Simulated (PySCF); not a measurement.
# C₈H₁₂P₂: what the fields show

Input file:

```
{"job": {"kind": "nmr", "xc": "PBE0", "basis": "pcSseg-1"}, "charge": 0, "multiplicity": 1}
C      3.529117     0.799294     0.722497
C      2.221478     0.098115     0.473421
C      2.212175    -1.285886     0.489091
C      1.129645    -2.114049     0.278911
P     -0.514736    -1.692562    -0.064389
C     -0.487720     0.048981    -0.068098
C     -1.803788     0.742100    -0.364005
C     -2.215211     0.477354    -1.811843
C     -2.895042     0.284083     0.601022
P      0.844388     1.134812     0.192216
H      3.395834     1.879830     0.721845
H      3.945844     0.500704     1.684453
H      4.254331     0.539977    -0.049472
H      3.164220    -1.768736     0.689416
H      1.307939    -3.182902     0.330665
H     -1.659965     1.823931    -0.238460
H     -1.450022     0.841358    -2.495432
H     -2.341079    -0.592736    -1.972414
H     -3.153268     0.978955    -2.039731
H     -3.082134    -0.781402     0.476602
H     -2.591914     0.464831     1.630713
H     -3.820503     0.823333     0.411357
```

Launched as:

```sh
OMP_NUM_THREADS=1 python probes_run.py task.json out
```

Geometry: GFN2-xTB.

Theory: PySCF 2.14.0, PBE0/pcSseg-1, SCF density, gas phase, non-relativistic.

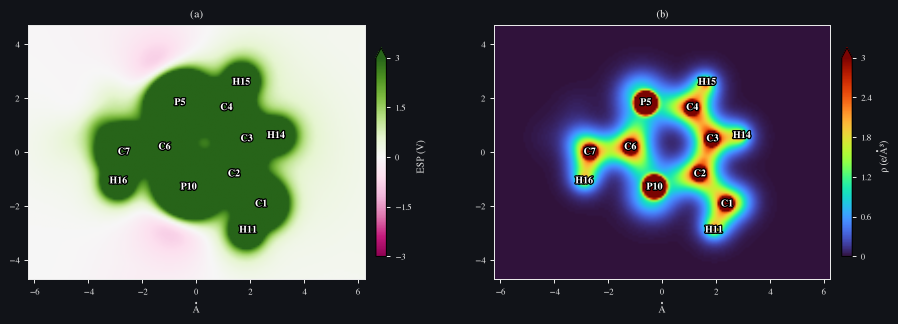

Figure 1. (a) electrostatic potential; (b) electron density on the plane of atoms C2, C3 and H14.

Q: Read the bonding off the picture.

A:
- Atoms in the plane: C, P and H.
- C–C (1.38 Å): the density is about 2.1 e/Å³ at the midpoint.
- C–P (1.73 Å): the density is about 1.3 e/Å³ at the midpoint.
- C–H (1.08 Å): ρ is about 2 e/Å³ halfway.
- C–C (1.50 Å): ρ at the midpoint is about 1.7 e/Å³.
- In this plane, outside the dense part of the molecule, the potential is most negative (−0.8 V) near P10.

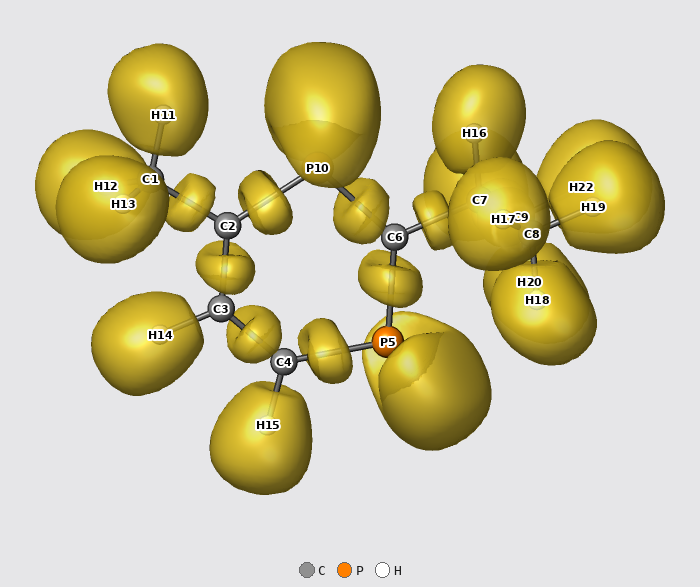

Figure 2. Isosurface of the ELF at 0.75 (yellow), seen at an oblique angle. Core shells and regions of very low density are left out.

Q: What do the ELF domains correspond to?

A: The ELF exceeds this value in six regions between bonded C–C atoms (shared pairs), four regions between bonded C–P atoms (shared pairs), twelve regions around hydrogen nuclei and two lobes on P, pointing away from the bonds (lone pairs). Along the contacts the grid gives the following. C–C (1.38 Å): the ELF peaks at about 0.95 between the atoms (localised, covalent bonding). C–P (1.73 Å): the ELF peaks at about 0.95 between the atoms: a covalent bond.

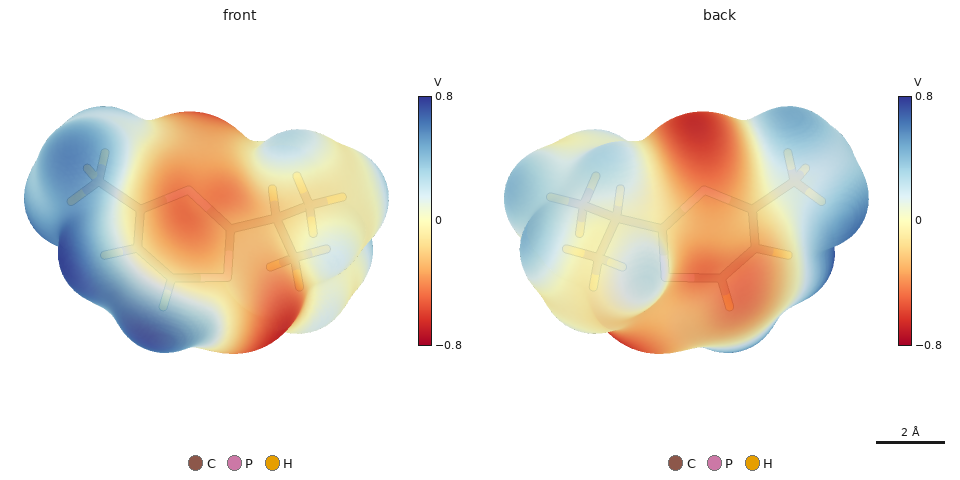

Figure 3. The electrostatic potential painted on the density surface at 0.001 e/bohr³, seen from the front and from behind; red is negative and blue positive.

Q: Describe the electrostatic potential map.

A: The most negative region (about −0.7 V) lies over P5 and P10, the most positive (about +0.7 V) over H14 and H15.

Q: How polar is the molecule by this calculation?

A: Its dipole moment is 1.19 D.

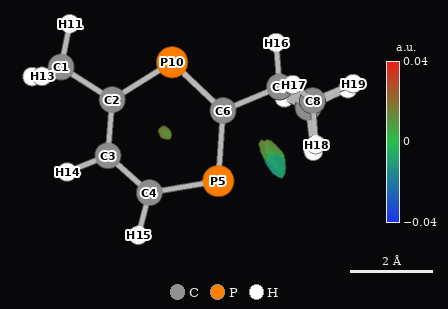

Figure 4. Non-covalent interaction (NCI) plot: the surface where the reduced density gradient is 0.5, for densities under 0.05 a.u., coloured by sign(λ₂)ρ; seen at a tilt.

Q: What holds or crowds the atoms apart from the covalent bonds?

A:
- Between H20 and C9 on one side and P5 on the other: a weak contact, attractive (blue-green) on one side and crowded (olive to red) on the other
- Near H18, C8 and P5: mostly steric crowding (olive to red)
- Inside the ring or cage of C2, C3, C4, P5, C6 and P10: steric crowding (red)

The PBE0/pcSseg-1 NMR shielding run behind this (22 atoms in its input) took 64 s of wall time on one thread of Arm Neoverse V2, with a peak memory of 1.1 GiB. The host was shared with other jobs, which can slow a run.
